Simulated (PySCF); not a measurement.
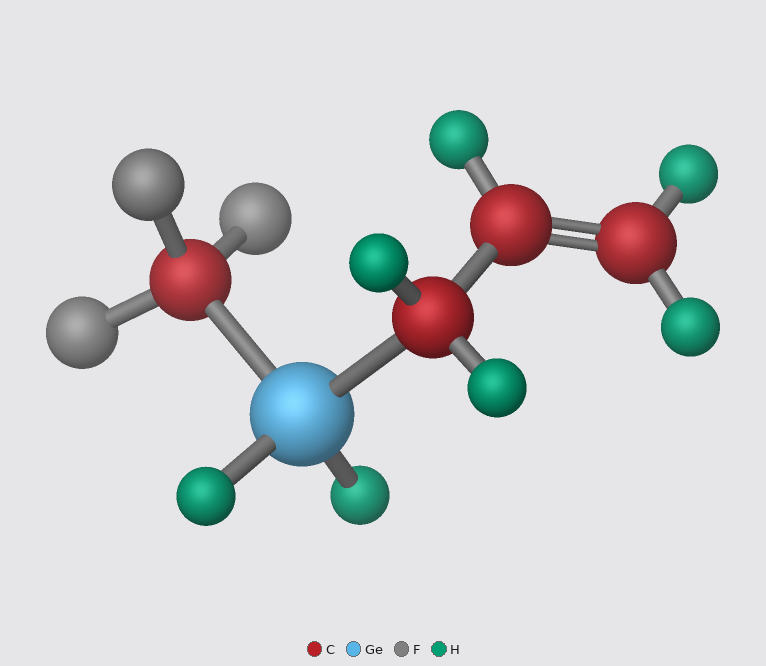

The computed structure is the end point of a GFN2-xTB optimisation. No frequency run is at hand to confirm it as a minimum. Properties computed with PBE0/def2-SVPD, gas phase (PySCF 2.14.0). Excitations: vertical, linear response.

**What is the dipole moment?**

2.77 D.

**What is the HOMO energy (Kohn–Sham orbital)?**

−7.51 eV.

**Give the mean static polarisability at this level.**

82.7 bohr³.

**What is the LUMO energy (Kohn–Sham orbital)?**

−0.29 eV.

The geometry is semi-empirical. Around Ge such bond lengths and angles can be off by a tenth of an ångström or more and by several degrees, and values that hang on the shape move with them.

Time and hardware: the TDDFT PBE0/def2-SVPD run behind this (15 atoms in its input) needed 90 s on one thread of Arm Neoverse N1, with a peak memory of 1 GiB. The host was shared, so the time is rough.
